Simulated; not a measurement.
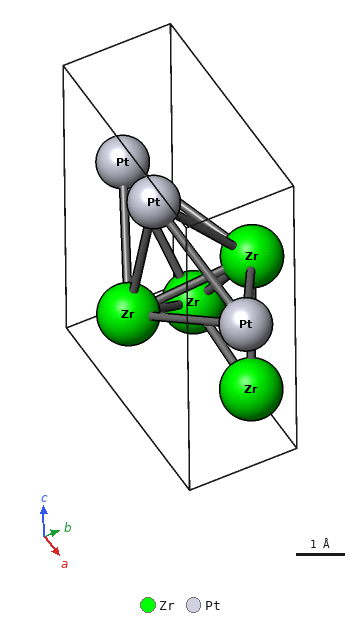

The input geometry (ball-and-stick view of the cell of the calculation, set on other vectors, seen slightly off an axis).

# Zr2Pt: geometry relaxation (part 1 of 2)

- system: Zr2Pt (P1, 6 atoms in the cell)
- method: DFT PBE, scalar-relativistic, plane waves, PAW

The structure was made by swapping elements on the sites of another compound; it need not be a known phase. The run did not end well. It belongs to a series of runs on one base structure; here: cubic Laves (C15) type (Fd-3m, No. 227); cell x1, atoms moved at random (sigma 0.15 Å) and cell strained at random (1.5 %), then relaxed without symmetry.

### Input
```yaml
crystal:
  lattice:
    - [-0.01771814, 3.967376237, 3.9836009011]
    - [3.8876418608, -0.0431454177, 4.0090281789]
    - [3.8524525106, 3.9576141646, -0.0079560675]
  atoms:
    - { symbol: Zr, position: [0.1100286849, 0.0741683849, 0.162797589] }
    - { symbol: Zr, position: [0.6762449152, 0.1400882651, 0.0989287612] }
    - { symbol: Zr, position: [0.1186327063, 0.121780236, 0.6153187644] }
    - { symbol: Zr, position: [0.111485258, 0.5945313713, 0.1398379112] }
    - { symbol: Pt, position: [0.4835327221, 0.5633660482, 0.4945348896] }
    - { symbol: Pt, position: [0.7500757135, 0.7560656945, 0.7385820845] }
basis:
  ecutwfc: 420
kpoints:
  mp_grid: { grid: [6, 6, 6] }
hamiltonian:
  xc: pbe
scf:
  occupations: { method: gaussian, width: 0.1 }
output:
  forces: true
  stress: true
  eigenvalues: true
relax:
  adjacent_minimum: "off"
  f_tol: 0.015
  max_steps: 120
  cell: { stress_tol: 0.15 }
```

Launch command:
```bash
dft run input.yaml --threads 1 --pin off --max-ram 2560MiB --backend cpu --events-out ev --progress --plain --runs-dir out
```

### The program's output
```
Engine: dft, x86_64-unknown-linux-gnu
Pseudopotentials: kind: paw
Pseudopotential: Zr, paw, valence charge 12, recommended cutoff 420 eV (normal), Zr.paw
Pseudopotential: Pt, paw, valence charge 18, recommended cutoff 420 eV (normal), Pt.paw
Functional definition: PBE
  parameter kappa = 0.804
  parameter beta = 0.06672455060314922
  exchange = pbe_x(kappa = kappa, mu = beta*pi^2/3)
  correlation = pbe_c(beta = beta)
Crystal: 6 atoms, lattice volume = 123.631 Å³
Basis set: ecut = 420 eV, 2413 PW (Γ), exchange–correlation on 80×80×80 points (8 copies of the dense FFT grid, shifted against one another)
Bands: 51, of which v1, the nominal top of the filled ones, is band 42 counted from 1 (41 counted from 0)
Symmetry: 1 space group operations
Space group: P1 (ITA 1), of the structure as read, at distance tolerance 5.0e-5 Å
k-points: 112 of 216 (time reversal used)
Non-local potential: Zr, projectors of the file, l = 0: 3, l = 1: 2, l = 2: 2, l = 3: 2
Non-local potential: Pt, projectors of the file, l = 0: 3, l = 1: 2, l = 2: 2, l = 3: 1
PAW form: soft (Blöchl's): semilocal exchange-correlation on the pseudo side does not see the compensation charge
PAW one-centre angular grid: Zr, 590 points (default); XC on 64 Gauss nodes
PAW one-centre angular grid: Pt, 590 points (default); XC on 64 Gauss nodes
Initial density: superposition of atomic densities (neutral atoms: chi_scale 0, normalization atom), corrected by the library's trained network
Initial wavefunctions: pseudopotential atomic-orbital guess
Functional: x = pbe(κ = 0.804, μ = 0.2195149727645171), c = pbe(β = 0.06672455060314922)
SCF iter   1: F=—  HF=-41780.389692 eV  |F-HF|=—  |Δ(HF+E_count)|=         —  Δρ=6.79e-3  dr2=7.42e-2  ethr=1.77e-3  ⟨swp⟩=4.1  Hψ=17296  notcnv=0  defer=2
preconditioner: auto → Kerker (q_TF=auto, 2.558 Å⁻¹)  [metal: Δε(μ)=0.003 eV  Ē_g=4.177 eV  σ=0.100 eV  W_gap=0.02  n_scr=26 (ndim 8)  ℏωp=20.0 eV  f_vac=0.000  D(μ)=6.62/eV (n_scr^D=58)]
SCF iter   2: F=—  HF=-41780.383883 eV  |F-HF|=—  |Δ(HF+E_count)|=   5.81e-3  Δρ=3.90e-3  dr2=2.73e-2  ethr=8.83e-5  ⟨swp⟩=1.0  Hψ=6609  notcnv=0  defer=2
SCF iter   3: F=—  HF=-41780.378899 eV  |F-HF|=—  |Δ(HF+E_count)|=   4.98e-3  Δρ=5.95e-4  dr2=8.59e-4  ethr=3.25e-5  ⟨swp⟩=2.0  Hψ=7222  notcnv=0  defer=2
SCF iter   4: F=—  HF=-41780.378802 eV  |F-HF|=—  |Δ(HF+E_count)|=   9.70e-5  Δρ=1.33e-4  dr2=2.44e-5  ethr=1.02e-6  ⟨swp⟩=2.0  Hψ=7469  notcnv=0  defer=2
SCF iter   5: F=—  HF=-41780.378804 eV  |F-HF|=—  |Δ(HF+E_count)|=   1.30e-6  Δρ=3.98e-5  dr2=2.76e-6  ethr=2.90e-8  ⟨swp⟩=2.1  Hψ=7639  notcnv=0  defer=2
SCF iter   6: F=—  HF=-41780.378803 eV  |F-HF|=—  |Δ(HF+E_count)|=   1.54e-7  Δρ=9.28e-6  dr2=1.39e-7  ethr=3.29e-9  ⟨swp⟩=2.4  Hψ=8414  notcnv=0  defer=2
SCF iter   7: F=-41780.378803 eV  HF=-41780.378803 eV  |F-HF|=2.36e-9  |Δ(HF+E_count)|=   1.08e-8  Δρ=2.23e-6  dr2=8.21e-9  ethr=1.19e-10  ⟨swp⟩=8.7  Hψ=20663  notcnv=0
SCF 1 converged in 7 iterations: F = -41780.378803 eV  dr2 = 8.21e-9
  greatest PAW one-centre occupation: 1.000 electrons in one spin orbital (limit 2), on the Pt atom at site 5 (counted from 0), in its partial waves of l = 0
relax step   1: F+E_penalty+E_count = -41780.37880348 eV  Δ(F+E_penalty+E_count) = +0.000e0 eV  max|allowed force component| = 2.727e0 eV/Å  Δτ_max = 0.0000 Å  P = -1.358 GPa  Ω = 123.631 Å³  (7 SCF iters, dr2 threshold 1.00e-7 eV, accepted)
Crystal: 6 atoms, lattice volume = 120.497 Å³
Basis set: ecut = 420 eV, 2349 PW (Γ), exchange–correlation on 80×80×80 points (8 copies of the dense FFT grid, shifted against one another)
Initial density: handed on by an earlier stage of this run
Initial wavefunctions: those handed on with the density
iter 1 solved again at ethr=1.41e-3 eV; its pass at ethr=3.10e-3 eV (dr2=1.19e0 eV) is discarded
SCF iter   1: F=—  HF=-41781.491409 eV  |F-HF|=—  |Δ(HF+E_count)|=         —  Δρ=1.97e-2  dr2=1.19e0  ethr=1.41e-3  ⟨swp⟩=1.1  Hψ=29952  notcnv=0
preconditioner: auto → Kerker (q_TF=auto, 2.569 Å⁻¹)  [metal: Δε(μ)=0.013 eV  Ē_g=4.211 eV  σ=0.100 eV  W_gap=0.08  n_scr=26 (ndim 8)  ℏωp=20.3 eV  f_vac=0.000  D(μ)=5.10/eV (n_scr^D=52)]
SCF iter   2: F=—  HF=-41781.314714 eV  |F-HF|=—  |Δ(HF+E_count)|=   1.77e-1  Δρ=1.04e-2  dr2=3.62e-1  ethr=1.41e-3  ⟨swp⟩=1.7  Hψ=6050  notcnv=0
SCF iter   3: F=—  HF=-41781.232583 eV  |F-HF|=—  |Δ(HF+E_count)|=   8.21e-2  Δρ=1.37e-3  dr2=6.14e-3  ethr=4.30e-4  ⟨swp⟩=2.0  Hψ=8615  notcnv=0
SCF iter   4: F=—  HF=-41781.230922 eV  |F-HF|=—  |Δ(HF+E_count)|=   1.66e-3  Δρ=3.84e-4  dr2=3.78e-4  ethr=7.31e-6  ⟨swp⟩=2.0  Hψ=7742  notcnv=0
SCF iter   5: F=—  HF=-41781.230839 eV  |F-HF|=—  |Δ(HF+E_count)|=   8.29e-5  Δρ=8.59e-5  dr2=1.12e-5  ethr=4.50e-7  ⟨swp⟩=2.0  Hψ=7733  notcnv=0
SCF iter   6: F=-41781.230838 eV  HF=-41781.230838 eV  |F-HF|=1.30e-7  |Δ(HF+E_count)|=   1.25e-6  Δρ=2.08e-5  dr2=5.31e-7  ethr=7.14e-10  ⟨swp⟩=4.5  Hψ=24486  notcnv=0
SCF 2 converged in 6 iterations: F = -41781.230838 eV  dr2 = 5.31e-7
  greatest PAW one-centre occupation: 1.000 electrons in one spin orbital (limit 2), on the Pt atom at site 4 (counted from 0), in its partial waves of l = 0
relax step   2: F+E_penalty+E_count = -41781.23083764 eV  Δ(F+E_penalty+E_count) = -8.520e-1 eV  max|allowed force component| = 1.001e0 eV/Å  Δτ_max = 0.1948 Å  P = -0.244 GPa  Ω = 120.497 Å³  energy of the carried Pulay correction = +7.506e-4 eV  (6 SCF iters, dr2 threshold 6.00e-7 eV, accepted)
Crystal: 6 atoms, lattice volume = 117.690 Å³
Basis set: ecut = 420 eV, 2279 PW (Γ), exchange–correlation on 80×80×80 points (8 copies of the dense FFT grid, shifted against one another)
iter 1 solved again at ethr=6.23e-4 eV; its pass at ethr=3.10e-3 eV (dr2=5.24e-1 eV) is discarded
SCF iter   1: F=—  HF=-41781.661435 eV  |F-HF|=—  |Δ(HF+E_count)|=         —  Δρ=1.81e-2  dr2=5.25e-1  ethr=6.23e-4  ⟨swp⟩=1.0  Hψ=30185  notcnv=0
preconditioner: auto → Kerker (q_TF=auto, 2.579 Å⁻¹)  [metal: Δε(μ)=0.009 eV  Ē_g=4.305 eV  σ=0.100 eV  W_gap=0.05  n_scr=26 (ndim 8)  ℏωp=20.5 eV  f_vac=0.000  D(μ)=5.26/eV (n_scr^D=58)]
SCF iter   2: F=—  HF=-41781.572126 eV  |F-HF|=—  |Δ(HF+E_count)|=   8.93e-2  Δρ=9.69e-3  dr2=1.46e-1  ethr=6.23e-4  ⟨swp⟩=1.0  Hψ=5724  notcnv=0
SCF iter   3: F=—  HF=-41781.535181 eV  |F-HF|=—  |Δ(HF+E_count)|=   3.69e-2  Δρ=1.34e-3  dr2=3.27e-3  ethr=1.74e-4  ⟨swp⟩=2.0  Hψ=8143  notcnv=0
SCF iter   4: F=—  HF=-41781.534613 eV  |F-HF|=—  |Δ(HF+E_count)|=   5.68e-4  Δρ=3.15e-4  dr2=1.92e-4  ethr=3.89e-6  ⟨swp⟩=2.0  Hψ=7721  notcnv=0
SCF iter   5: F=—  HF=-41781.534582 eV  |F-HF|=—  |Δ(HF+E_count)|=   3.13e-5  Δρ=8.72e-5  dr2=1.43e-5  ethr=2.29e-7  ⟨swp⟩=2.0  Hψ=7711  notcnv=0
SCF iter   6: F=-41781.534579 eV  HF=-41781.534579 eV  |F-HF|=8.13e-8  |Δ(HF+E_count)|=   2.65e-6  Δρ=2.04e-5  dr2=3.88e-7  ethr=7.14e-10  ⟨swp⟩=4.2  Hψ=25249  notcnv=0
SCF 3 converged in 6 iterations: F = -41781.534579 eV  dr2 = 3.88e-7
relax step   3: F+E_penalty+E_count = -41781.53457891 eV  Δ(F+E_penalty+E_count) = -3.037e-1 eV  max|allowed force component| = 6.709e-1 eV/Å  Δτ_max = 0.1950 Å  P = +1.749 GPa  Ω = 117.690 Å³  energy of the carried Pulay correction = +1.439e-3 eV  (6 SCF iters, dr2 threshold 6.00e-7 eV, accepted)
Crystal: 6 atoms, lattice volume = 117.291 Å³
Basis set: ecut = 420 eV, 2271 PW (Γ), exchange–correlation on 80×80×80 points (8 copies of the dense FFT grid, shifted against one another)
iter 1 solved again at ethr=6.38e-4 eV; its pass at ethr=3.10e-3 eV (dr2=5.36e-1 eV) is discarded
SCF iter   1: F=—  HF=-41782.004985 eV  |F-HF|=—  |Δ(HF+E_count)|=         —  Δρ=1.57e-2  dr2=5.06e-1  ethr=6.38e-4  ⟨swp⟩=1.0  Hψ=26597  notcnv=0
preconditioner: auto → Kerker (q_TF=auto, 2.581 Å⁻¹)  [metal: Δε(μ)=0.003 eV  Ē_g=4.434 eV  σ=0.100 eV  W_gap=0.02  n_scr=26 (ndim 8)  ℏωp=20.6 eV  f_vac=0.000  D(μ)=5.61/eV (n_scr^D=58)]
SCF iter   2: F=—  HF=-41781.938633 eV  |F-HF|=—  |Δ(HF+E_count)|=   6.64e-2  Δρ=8.42e-3  dr2=1.52e-1  ethr=6.03e-4  ⟨swp⟩=1.0  Hψ=5712  notcnv=0
SCF iter   3: F=—  HF=-41781.908483 eV  |F-HF|=—  |Δ(HF+E_count)|=   3.02e-2  Δρ=1.19e-3  dr2=2.88e-3  ethr=1.81e-4  ⟨swp⟩=2.0  Hψ=7651  notcnv=0
SCF iter   4: F=—  HF=-41781.907927 eV  |F-HF|=—  |Δ(HF+E_count)|=   5.56e-4  Δρ=2.68e-4  dr2=1.04e-4  ethr=3.43e-6  ⟨swp⟩=2.0  Hψ=7732  notcnv=0
SCF iter   5: F=—  HF=-41781.907915 eV  |F-HF|=—  |Δ(HF+E_count)|=   1.17e-5  Δρ=6.99e-5  dr2=7.64e-6  ethr=1.24e-7  ⟨swp⟩=2.0  Hψ=7643  notcnv=0
SCF iter   6: F=-41781.907914 eV  HF=-41781.907914 eV  |F-HF|=1.79e-7  |Δ(HF+E_count)|=   8.56e-7  Δρ=1.77e-5  dr2=4.11e-7  ethr=7.14e-10  ⟨swp⟩=5.9  Hψ=23594  notcnv=0
SCF 4 converged in 6 iterations: F = -41781.907914 eV  dr2 = 4.11e-7
relax step   4: F+E_penalty+E_count = -41781.90791384 eV  Δ(F+E_penalty+E_count) = -3.733e-1 eV  max|allowed force component| = 8.755e-1 eV/Å  Δτ_max = 0.1951 Å  P = +3.385 GPa  Ω = 117.291 Å³  energy of the carried Pulay correction = +1.539e-3 eV  (6 SCF iters, dr2 threshold 6.00e-7 eV, accepted)
Crystal: 6 atoms, lattice volume = 117.583 Å³
Basis set: ecut = 420 eV, 2289 PW (Γ), exchange–correlation on 80×80×80 points (8 copies of the dense FFT grid, shifted against one another)
iter 1 solved again at ethr=1.21e-3 eV; its pass at ethr=3.10e-3 eV (dr2=1.02e0 eV) is discarded
SCF iter   1: F=—  HF=-41782.799791 eV  |F-HF|=—  |Δ(HF+E_count)|=         —  Δρ=2.00e-2  dr2=1.02e0  ethr=1.21e-3  ⟨swp⟩=1.0  Hψ=27103  notcnv=0
preconditioner: auto → Kerker (q_TF=auto, 2.580 Å⁻¹)  [metal: Δε(μ)=0.003 eV  Ē_g=4.452 eV  σ=0.100 eV  W_gap=0.02  n_scr=26 (ndim 8)  ℏωp=20.5 eV  f_vac=0.000  D(μ)=6.15/eV (n_scr^D=58)]
SCF iter   2: F=—  HF=-41782.634598 eV  |F-HF|=—  |Δ(HF+E_count)|=   1.65e-1  Δρ=1.06e-2  dr2=2.28e-1  ethr=1.21e-3  ⟨swp⟩=2.0  Hψ=6561  notcnv=0
SCF iter   3: F=—  HF=-41782.573299 eV  |F-HF|=—  |Δ(HF+E_count)|=   6.13e-2  Δρ=2.90e-3  dr2=1.75e-2  ethr=2.71e-4  ⟨swp⟩=2.0  Hψ=7857  notcnv=0
SCF iter   4: F=—  HF=-41782.569082 eV  |F-HF|=—  |Δ(HF+E_count)|=   4.22e-3  Δρ=6.32e-4  dr2=6.26e-4  ethr=2.08e-5  ⟨swp⟩=2.0  Hψ=8010  notcnv=0
SCF iter   5: F=—  HF=-41782.568954 eV  |F-HF|=—  |Δ(HF+E_count)|=   1.28e-4  Δρ=1.59e-4  dr2=4.16e-5  ethr=7.46e-7  ⟨swp⟩=2.0  Hψ=7621  notcnv=0
SCF iter   6: F=—  HF=-41782.568946 eV  |F-HF|=—  |Δ(HF+E_count)|=   7.53e-6  Δρ=3.72e-5  dr2=2.44e-6  ethr=4.95e-8  ⟨swp⟩=2.0  Hψ=7621  notcnv=0
SCF iter   7: F=-41782.568946 eV  HF=-41782.568946 eV  |F-HF|=1.02e-8  |Δ(HF+E_count)|=   8.11e-8  Δρ=9.42e-6  dr2=8.89e-8  ethr=7.14e-10  ⟨swp⟩=6.7  Hψ=23955  notcnv=0
SCF 5 converged in 7 iterations: F = -41782.568946 eV  dr2 = 8.89e-8
relax step   5: F+E_penalty+E_count = -41782.56894613 eV  Δ(F+E_penalty+E_count) = -6.610e-1 eV  max|allowed force component| = 1.206e0 eV/Å  Δτ_max = 0.1905 Å  P = +3.927 GPa  Ω = 117.583 Å³  energy of the carried Pulay correction = +1.466e-3 eV  (7 SCF iters, dr2 threshold 6.00e-7 eV, accepted)
Crystal: 6 atoms, lattice volume = 117.339 Å³
iter 1 solved again at ethr=1.95e-3 eV; its pass at ethr=3.10e-3 eV (dr2=1.64e0 eV) is discarded
```

Run time: the PBE cell relaxation behind this (6 atoms in its input) was stopped at its time limit after 4 min of wall time on one thread of Intel Xeon 6975P-C (Granite Rapids), with a peak memory of 0.78 GiB. The host was shared, and the program was a development build.
